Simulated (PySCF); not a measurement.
# PrCl2+: ligand-field states

What do calculations give for the ligand-field states of PrCl2+?

Computed with PySCF 2.14.0 and routines of our own; the level stands in each step. Atoms count from 0.

### 1 The starting structure

3 atoms, charge 1, states of the metal's open shell are computed; geometry from: model geometry, bond lengths from ionic radii.

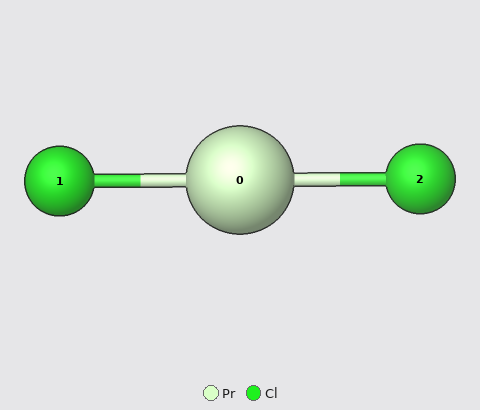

The starting geometry (praseodymium light green, chlorine green); sticks join atoms by distance alone.

### 2 Ligand-field states: state-averaged CASSCF

What the job is given:

```
{"job": {"kind": "lf", "basis": {"metal": "x2c-TZVPall", "ligand": "x2c-SVPall"}, "nevpt": true}, "charge": 1, "metal": "Pr", "open_shell": "f2"}
Pr     0.000000     0.000000     0.000000
Cl     0.000000     0.000000     2.460000
Cl     0.000000     0.000000    -2.460000
```

With the program's defaults for keys left out, this is: state-averaged CASSCF of the metal f shell, SC-NEVPT2 on the averaged canonical orbitals, state-interaction spin-orbit coupling.

On the command line:

```console
$ OMP_NUM_THREADS=1 python lf_run.py task.json out
```

The driver reads the jobs from task.json and runs them one after another.

Output:

```text
basis functions 140, electrons 92, active (2e, 7o)
stage 1: DIIS on the effective Fock matrix, level shift 0.30
cycle   1  E = -10154.5281994984  dE = -1.015e+04  max|g| = 1.129e+00
cycle   2  E = -10154.7877635912  dE = -2.596e-01  max|g| = 4.559e-01
cycle   3  E = -10153.0998869118  dE =  1.688e+00  max|g| = 2.397e+00
cycle   4  E = -10153.4741701268  dE = -3.743e-01  max|g| = 2.358e+00
cycle   5  E = -10152.5812232452  dE =  8.929e-01  max|g| = 3.066e+00
cycle   6  E = -10151.6562103967  dE =  9.250e-01  max|g| = 3.614e+00
cycle   7  E = -10151.9771512947  dE = -3.209e-01  max|g| = 3.418e+00
cycle   8  E = -10152.6758748485  dE = -6.987e-01  max|g| = 2.808e+00
cycle   9  E = -10153.2492114857  dE = -5.733e-01  max|g| = 2.501e+00
cycle  10  E = -10154.1193659362  dE = -8.702e-01  max|g| = 1.580e+00
cycle  11  E = -10154.8875382136  dE = -7.682e-01  max|g| = 1.582e-01
cycle  12  E = -10154.8684427681  dE =  1.910e-02  max|g| = 3.032e-01
cycle  13  E = -10154.5824038501  dE =  2.860e-01  max|g| = 7.627e-01
cycle  14  E = -10153.0690587620  dE =  1.513e+00  max|g| = 2.490e+00
cycle  15  E = -10150.4873929842  dE =  2.582e+00  max|g| = 3.995e+00
stage 2: quasi-Newton rotations from the point of smallest gradient
cycle  17  E = -10154.9001032778  dE = -1.257e-02  max|g| = 6.671e-02
cycle  18  E = -10154.9028400664  dE = -2.737e-03  max|g| = 1.404e-02
cycle  19  E = -10154.9029854703  dE = -1.454e-04  max|g| = 5.023e-03
cycle  20  E = -10154.9030121169  dE = -2.665e-05  max|g| = 1.363e-03
cycle  21  E = -10154.9030145460  dE = -2.429e-06  max|g| = 3.093e-04
cycle  22  E = -10154.9030147191  dE = -1.731e-07  max|g| = 1.503e-04
cycle  23  E = -10154.9030147330  dE = -1.385e-08  max|g| = 3.185e-05
cycle  24  E = -10154.9030147337  dE = -7.385e-10  max|g| = 6.383e-06
converged average energy = -10154.9030147337

 mult deg   label        CASSCF/cm-1   NEVPT2/cm-1
   3   2   3Hg                 0.0           0.0
   3   2   3Gammag          1319.8        1494.7
   3   1   3Sigmag-         2004.5        2130.5
   3   2   3Pig             2170.7        2328.9
   3   2   3Deltag          2565.5        2831.0
   3   2   3Phig            2533.7        2861.3
   3   1   3Sigmag-         7419.6        6899.0
   3   2   3Pig             7831.9        7328.7
   3   2   3Phig            7872.0        7431.8
   1   2   1Gammag          7541.4        7580.7
   3   2   3Deltag          8251.9        7788.0
   1   1   1Sigmag+         8553.0        8518.0
   1   4   1G               8500.1        8573.9
   1   2   1Phig            8898.4        9164.4
   1   2   1Pig            21862.0       19416.3
   1   1   1Sigmag+        22372.8       19974.9
   1   2   1Deltag         23160.8       20936.9
   1   2   1Ig             24027.0       21478.2
   1   2   1Hg             24920.3       22446.7
   3   1   3Sigmag-        27241.9       23342.0
   1   2   1Gammag         25991.2       23622.3
   1   2   1Phig           27155.2       24916.8
   1   2   1Deltag         28260.1       26163.3
   3   2   3Pig            30166.4       26576.0
   1   2   1Pig            29143.8       27180.9
   1   1   1Sigmag+        29547.4       27654.0
   1   1   1Sigmag+        62576.1       54452.7

spin-orbit levels / cm-1
      0.00  x2  3Hg 0.91 3Gammag 0.06
   1637.05  x2  3Gammag 0.82 3Phig 0.14
   2061.24  x1  3Pig 0.49 3Sigmag- 0.48
   2161.73  x2  3Hg 0.93 3Gammag 0.07
   2267.47  x2  3Pig 0.47 3Deltag 0.27 3Sigmag- 0.23
   2576.73  x2  3Phig 0.46 3Deltag 0.38 3Pig 0.13
   3619.24  x2  3Gammag 0.79 3Phig 0.14 3Hg 0.07
   4319.03  x2  3Hg 1.00
   4336.75  x1  3Pig 1.00
   4474.14  x2  3Sigmag- 0.51 3Deltag 0.48
   4585.72  x2  3Pig 0.53 3Phig 0.39 3Deltag 0.07
   4590.36  x2  3Phig 0.46 3Deltag 0.41 3Gammag 0.13
   5661.42  x2  3Gammag 0.93 3Hg 0.07
   6443.36  x1  3Pig 0.50 3Sigmag- 0.48
   6593.54  x2  3Pig 0.48 3Sigmag- 0.25 3Deltag 0.24
   6857.85  x2  3Deltag 0.50 3Pig 0.33 3Phig 0.13
   6880.74  x2  3Phig 0.85 3Gammag 0.14
   7058.11  x2  3Deltag 0.57 3Phig 0.38
   7652.28  x1  3Sigmag- 0.49 3Pig 0.49
   7909.74  x2  3Pig 0.40 3Sigmag- 0.31 3Deltag 0.27
   8101.92  x2  3Phig 0.75 3Deltag 0.17 3Pig 0.05
   9052.59  x2  1Gammag 0.62 3Phig 0.37
   9259.84  x2  3Sigmag- 0.54 3Deltag 0.35 1G 0.07
   9331.95  x1  3Pig 1.00
   9390.00  x2  3Pig 0.67 3Phig 0.13 3Deltag 0.10
   9511.65  x2  3Phig 0.89 3Deltag 0.09
   9581.32  x1  1Sigmag+ 0.39 3Pig 0.29 3Sigmag- 0.29
   9799.25  x2  1G 0.34 3Pig 0.33 3Deltag 0.30
   9932.96  x2  3Deltag 0.51 1G 0.37 3Phig 0.08
  10036.41  x2  3Deltag 0.57 1Phig 0.38
```

It took 26 s on 1 thread of Arm Neoverse V1, shared host; peak memory 0.35 GiB.

Key values:

| quantity | value |
| --- | --- |
| spin-orbit constant ζ | 791 cm⁻¹ |

Powder susceptibility:

| T (K) | χT (cm³ K/mol) | μ(eff) |
| --- | --- | --- |
| 2 | 1.194 | 3.09 |
| 5 | 1.195 | 3.09 |
| 10 | 1.198 | 3.10 |
| 20 | 1.203 | 3.10 |
| 30 | 1.208 | 3.11 |
| 50 | 1.218 | 3.12 |
| 75 | 1.230 | 3.14 |
| 100 | 1.242 | 3.15 |
| 150 | 1.267 | 3.18 |
| 200 | 1.292 | 3.21 |
| 250 | 1.316 | 3.24 |
| 300 | 1.341 | 3.27 |

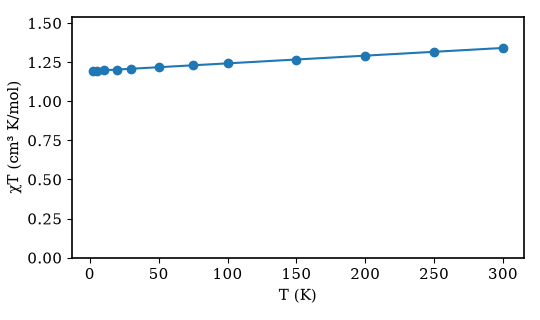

χT against temperature.

Orbitals, density, ELF and potential are computed afterwards from the orbital file.

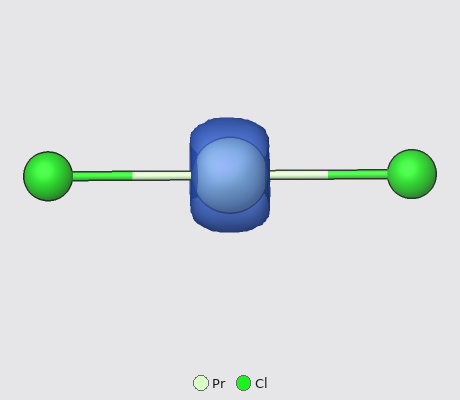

Spin density at ±0.2 e/Å³ (alpha excess blue, beta excess red).

In these pictures sticks join atoms by distance alone, so bonds to metals can be missing or extra.

### 3 Ligand-field states: state-averaged CASSCF (bond angle at 170°)

What the job is given:

```
{"job": {"kind": "lf", "basis": {"metal": "x2c-TZVPall", "ligand": "x2c-SVPall"}, "nevpt": true, "reuse": true}, "charge": 1, "metal": "Pr", "open_shell": "f2"}
Pr     0.000000     0.000000     0.000000
Cl     0.214403     0.000000     2.450639
Cl     0.214403     0.000000    -2.450639
```

With the program's defaults for keys left out, this is: state-averaged CASSCF of the metal f shell, SC-NEVPT2 on the averaged canonical orbitals, state-interaction spin-orbit coupling.

Output:

```text
basis functions 140, electrons 92, active (2e, 7o)
start from the orbitals of the previous structure
stage 1: DIIS on the effective Fock matrix, level shift 0.30
cycle   1  E = -10154.2255199813  dE = -1.015e+04  max|g| = 6.014e+00
cycle   2  E = -10154.8304949381  dE = -6.050e-01  max|g| = 3.526e-01
cycle   3  E = -10154.8399870355  dE = -9.492e-03  max|g| = 2.450e-01
cycle   4  E = -10154.8747174742  dE = -3.473e-02  max|g| = 1.557e-01
cycle   5  E = -10154.8303401457  dE =  4.438e-02  max|g| = 3.430e-01
cycle   6  E = -10154.7722932488  dE =  5.805e-02  max|g| = 5.164e-01
cycle   7  E = -10154.6064953944  dE =  1.658e-01  max|g| = 8.675e-01
cycle   8  E = -10154.3661968247  dE =  2.403e-01  max|g| = 1.148e+00
cycle   9  E = -10153.7019444260  dE =  6.643e-01  max|g| = 1.967e+00
cycle  10  E = -10151.7295492081  dE =  1.972e+00  max|g| = 3.455e+00
cycle  11  E = -10148.0787452630  dE =  3.651e+00  max|g| = 4.741e+00
cycle  12  E = -10143.5768612298  dE =  4.502e+00  max|g| = 5.601e+00
cycle  13  E = -10137.8412422118  dE =  5.736e+00  max|g| = 7.170e+00
cycle  14  E = -10132.3665986846  dE =  5.475e+00  max|g| = 6.764e+00
cycle  15  E = -10127.6288661105  dE =  4.738e+00  max|g| = 9.057e+00
stage 2: quasi-Newton rotations from the point of smallest gradient
cycle  17  E = -10154.9013800885  dE = -2.666e-02  max|g| = 3.730e-02
cycle  18  E = -10154.9037726743  dE = -2.393e-03  max|g| = 1.601e-02
cycle  19  E = -10154.9040300297  dE = -2.574e-04  max|g| = 3.119e-03
cycle  20  E = -10154.9040500810  dE = -2.005e-05  max|g| = 1.384e-03
cycle  21  E = -10154.9040534572  dE = -3.376e-06  max|g| = 4.428e-04
cycle  22  E = -10154.9040537849  dE = -3.277e-07  max|g| = 1.776e-04
cycle  23  E = -10154.9040538111  dE = -2.622e-08  max|g| = 9.485e-05
cycle  24  E = -10154.9040538157  dE = -4.629e-09  max|g| = 1.095e-05
cycle  25  E = -10154.9040538160  dE = -3.256e-10  max|g| = 3.058e-06
converged average energy = -10154.9040538160

 mult deg   label        CASSCF/cm-1   NEVPT2/cm-1
   3   2   3H                  0.0           0.0
   3   2   3H               1293.5        1462.0
   3   1   3B2              1982.5        2107.6
   3   2   3H               2140.3        2296.6
   3   1   3B2              2510.4        2769.3
   3   1   3A1              2510.4        2769.3
   3   2   3H               2467.2        2784.1
   3   1   3B2              7387.7        6857.1
   3   2   3F               7779.5        7266.3
   3   2   3F               7829.5        7377.4
   1   2   1G               7527.0        7562.5
   3   1   3A1              8186.0        7709.4
   3   1   3B2              8186.0        7709.5
   1   1   1A1              8519.2        8485.5
   1   2   1G               8469.1        8493.7
   1   1   1G               8468.7        8574.5
   1   1   1A1              8468.3        8588.6
   1   2   1G               8834.4        9087.4
   1   2   1D              21837.5       19386.3
   1   1   1A1             22324.3       19919.3
   1   1   1B2             23101.2       20863.2
   1   1   1A1             23101.2       20863.3
   1   2   1I              24033.2       21483.9
   1   2   1I              24919.0       22445.5
   3   1   3B2             27237.0       23335.3
   1   2   1I              25974.2       23602.8
   1   2   1I              27113.6       24868.4
   1   2   1I              28188.4       26079.2
   3   1   3A2             30088.8       26483.4
   3   1   3B1             30105.1       26501.3
   1   1   1A2             29027.4       27044.4
   1   1   1B1             29054.5       27073.6
   1   1   1A1             29424.6       27508.6
   1   1   1A1             62527.9       54394.5

spin-orbit levels / cm-1
      0.00  x2  3H 0.91 3H 0.07
   1599.34  x2  3H 0.82 3H 0.14
   2034.69  x1  3H 0.49 3B2 0.48
   2162.42  x2  3H 0.93 3H 0.07
   2229.36  x1  3H 0.47 3B2 0.23 3A1 0.14
   2230.00  x1  3H 0.47 3B2 0.23 3B2 0.14
   2514.75  x1  3H 0.46 3A1 0.38 3H 0.13
   2515.58  x1  3H 0.46 3B2 0.38 3H 0.13
   3585.52  x2  3H 0.78 3H 0.14 3H 0.07
   4307.20  x1  3H 1.00
   4322.03  x2  3H 1.00
   4433.88  x1  3B2 0.51 3B2 0.26 3A1 0.22
   4436.17  x1  3B2 0.51 3A1 0.26 3B2 0.23
   4526.82  x2  3H 0.45 3B2 0.20 3A1 0.20
   4537.42  x1  3H 0.53 3H 0.39 3B2 0.08
   4537.52  x1  3H 0.53 3H 0.39 3A1 0.08
   5633.70  x2  3H 0.93 3H 0.07
   6422.34  x1  3H 0.50 3B2 0.48
   6562.55  x1  3H 0.49 3B2 0.26 3B2 0.12
   6562.93  x1  3H 0.48 3B2 0.26 3A1 0.13
   6804.22  x1  3H 0.49 3A1 0.24 3H 0.17
   6804.35  x1  3H 0.50 3B2 0.23 3H 0.17
   6822.60  x1  3H 0.49 3A1 0.26 3H 0.17
   6822.75  x1  3H 0.48 3B2 0.26 3H 0.17
   6998.36  x2  3H 0.38 3B2 0.29 3A1 0.29
   7604.47  x1  3F 0.49 3B2 0.49
   7853.85  x1  3F 0.40 3B2 0.30 3A1 0.14
   7855.76  x1  3F 0.39 3B2 0.30 3B2 0.14
   8041.53  x1  3F 0.74 3B2 0.17 3F 0.06
   8041.65  x1  3F 0.74 3A1 0.17 3F 0.06
```

Run time: 20 s. Hardware: 1 thread of Arm Neoverse V1, shared host; peak memory 0.36 GiB.

In short:

| quantity | value |
| --- | --- |
| spin-orbit constant ζ | 791 cm⁻¹ |

Powder susceptibility:

| T (K) | χT (cm³ K/mol) | μ(eff) |
| --- | --- | --- |
| 2 | 1.195 | 3.09 |
| 20 | 1.204 | 3.10 |
| 100 | 1.244 | 3.15 |
| 300 | 1.343 | 3.28 |

### 4 Ligand-field states: state-averaged CASSCF (bond angle at 160°)

What the job is given:

```
{"job": {"kind": "lf", "basis": {"metal": "x2c-TZVPall", "ligand": "x2c-SVPall"}, "nevpt": true, "reuse": true}, "charge": 1, "metal": "Pr", "open_shell": "f2"}
Pr     0.000000     0.000000     0.000000
Cl     0.427175     0.000000     2.422627
Cl     0.427175     0.000000    -2.422627
```

Method: state-averaged CASSCF of the metal f shell, SC-NEVPT2 on the averaged canonical orbitals, state-interaction spin-orbit coupling.

Output:

```text
basis functions 140, electrons 92, active (2e, 7o)
start from the orbitals of the previous structure
stage 1: DIIS on the effective Fock matrix, level shift 0.30
cycle   1  E = -10154.2335305374  dE = -1.015e+04  max|g| = 7.053e+00
cycle   2  E = -10154.8337962301  dE = -6.003e-01  max|g| = 3.334e-01
cycle   3  E = -10154.8287491155  dE =  5.047e-03  max|g| = 3.258e-01
cycle   4  E = -10154.8930416566  dE = -6.429e-02  max|g| = 8.668e-02
cycle   5  E = -10154.8056934512  dE =  8.735e-02  max|g| = 3.510e-01
cycle   6  E = -10154.6665896016  dE =  1.391e-01  max|g| = 6.542e-01
cycle   7  E = -10154.1888874869  dE =  4.777e-01  max|g| = 1.324e+00
cycle   8  E = -10152.8324591241  dE =  1.356e+00  max|g| = 2.512e+00
cycle   9  E = -10148.7052791362  dE =  4.127e+00  max|g| = 4.797e+00
cycle  10  E = -10141.2021428728  dE =  7.503e+00  max|g| = 7.167e+00
cycle  11  E = -10133.4200313913  dE =  7.782e+00  max|g| = 8.820e+00
cycle  12  E = -10127.9391457949  dE =  5.481e+00  max|g| = 8.891e+00
cycle  13  E = -10123.9888965574  dE =  3.950e+00  max|g| = 1.022e+01
cycle  14  E = -10122.1441015694  dE =  1.845e+00  max|g| = 9.049e+00
cycle  15  E = -10122.0827981896  dE =  6.130e-02  max|g| = 8.188e+00
stage 2: quasi-Newton rotations from the point of smallest gradient
cycle  17  E = -10154.9045313538  dE = -1.149e-02  max|g| = 5.363e-02
cycle  18  E = -10154.9066901565  dE = -2.159e-03  max|g| = 1.016e-02
cycle  19  E = -10154.9068238265  dE = -1.337e-04  max|g| = 3.616e-03
cycle  20  E = -10154.9068401125  dE = -1.629e-05  max|g| = 9.110e-04
cycle  21  E = -10154.9068416006  dE = -1.488e-06  max|g| = 3.273e-04
cycle  22  E = -10154.9068418254  dE = -2.248e-07  max|g| = 2.168e-04
cycle  23  E = -10154.9068418426  dE = -1.721e-08  max|g| = 6.942e-05
cycle  24  E = -10154.9068418447  dE = -2.010e-09  max|g| = 5.991e-06
converged average energy = -10154.9068418447

 mult deg   label        CASSCF/cm-1   NEVPT2/cm-1
   3   2   3H                  0.0           0.0
   3   1   3B2              1217.8        1368.6
   3   1   3A1              1217.8        1368.6
   3   1   3B2              1918.2        2040.4
   3   2   3H               2049.7        2202.3
   3   2   3H               2284.2        2571.3
   3   1   3B2              2355.7        2597.0
   3   1   3A1              2355.9        2597.1
   3   1   3B2              7298.1        6740.0
   3   1   3A2              7620.8        7084.7
   3   1   3B1              7645.0        7102.9
   3   2   3F               7712.1        7228.8
   3   1   3B2              8004.9        7495.6
   3   1   3A1              8005.1        7495.7
   1   2   1G               7484.8        7510.0
   1   1   1A1              8423.0        8392.8
   1   1   1B1              8388.1        8395.6
   1   2   1G               8376.5        8433.8
   1   1   1A1              8378.2        8477.3
   1   2   1G               8656.9        8875.6
   1   1   1A2             21757.3       19289.4
   1   1   1B1             21777.8       19317.9
   1   1   1A1             22187.2       19762.7
   1   1   1B2             22934.2       20661.6
   1   1   1A1             22934.7       20662.2
   1   2   1I              24051.0       21500.6
   1   2   1I              24915.1       22441.7
   3   1   3B2             27222.7       23315.9
   1   2   1I              25925.0       23547.0
   1   2   1I              26995.3       24732.1
   1   2   1I              27986.5       25844.6
   3   1   3A2             29873.3       26229.9
   3   1   3B1             29935.1       26297.5
   1   1   1A2             28705.0       26669.9
   1   1   1B1             28806.6       26779.2
   1   1   1A1             29089.9       27114.7
   1   1   1A1             62393.6       54233.7

spin-orbit levels / cm-1
      0.00  x2  3H 0.91 3B2 0.03 3A1 0.03
   1491.22  x1  3B2 0.41 3A1 0.40 3H 0.15
   1491.26  x1  3A1 0.41 3B2 0.40 3H 0.15
   1958.17  x1  3H 0.50 3B2 0.47
   2126.86  x1  3H 0.45 3B2 0.22 3A1 0.15
   2127.70  x1  3H 0.46 3B2 0.21 3B2 0.15
   2164.44  x2  3H 0.93 3B2 0.04 3A1 0.04
   2336.70  x1  3H 0.47 3A1 0.37 3H 0.13
   2339.27  x1  3H 0.47 3B2 0.37 3H 0.12
   3489.87  x2  3A1 0.38 3B2 0.38 3H 0.15
   4222.65  x1  3H 0.99
   4313.13  x1  3B2 0.44 3B2 0.38 3A1 0.08
   4321.31  x1  3A1 0.42 3B2 0.38 3H 0.10
   4330.78  x2  3H 1.00
   4355.16  x1  3H 0.38 3A1 0.37 3B2 0.08
   4357.14  x1  3B2 0.40 3H 0.34 3B2 0.12
   4402.16  x1  3H 0.52 3H 0.39 3B2 0.09
   4404.81  x1  3H 0.51 3H 0.40 3A1 0.09
   5555.54  x2  3A1 0.46 3B2 0.46 3H 0.07
   6362.28  x1  3H 0.49 3B2 0.48
   6476.45  x1  3H 0.49 3B2 0.27 3B2 0.14
   6477.90  x1  3H 0.49 3B2 0.26 3A1 0.14
   6607.46  x1  3H 0.67 3A1 0.13 3H 0.11
   6607.55  x1  3H 0.67 3B2 0.13 3H 0.11
   6705.70  x1  3A1 0.42 3H 0.29 3H 0.25
   6706.05  x1  3B2 0.42 3H 0.29 3H 0.25
   6831.79  x2  3H 0.38 3B2 0.29 3A1 0.29
   7472.40  x1  3B2 0.48 3A2 0.25 3B1 0.25
   7700.32  x1  3A2 0.39 3B2 0.28 3A1 0.15
   7706.19  x1  3B1 0.38 3B2 0.28 3B2 0.15
```

Run time: 20 s. Hardware: 1 thread of Arm Neoverse V1, shared host; peak memory 0.36 GiB.

In short:

| quantity | value |
| --- | --- |
| spin-orbit constant ζ | 791 cm⁻¹ |

Powder susceptibility:

| T (K) | χT (cm³ K/mol) | μ(eff) |
| --- | --- | --- |
| 2 | 1.197 | 3.09 |
| 20 | 1.206 | 3.11 |
| 100 | 1.248 | 3.16 |
| 300 | 1.351 | 3.29 |

(Continued in part 2 of 2.)
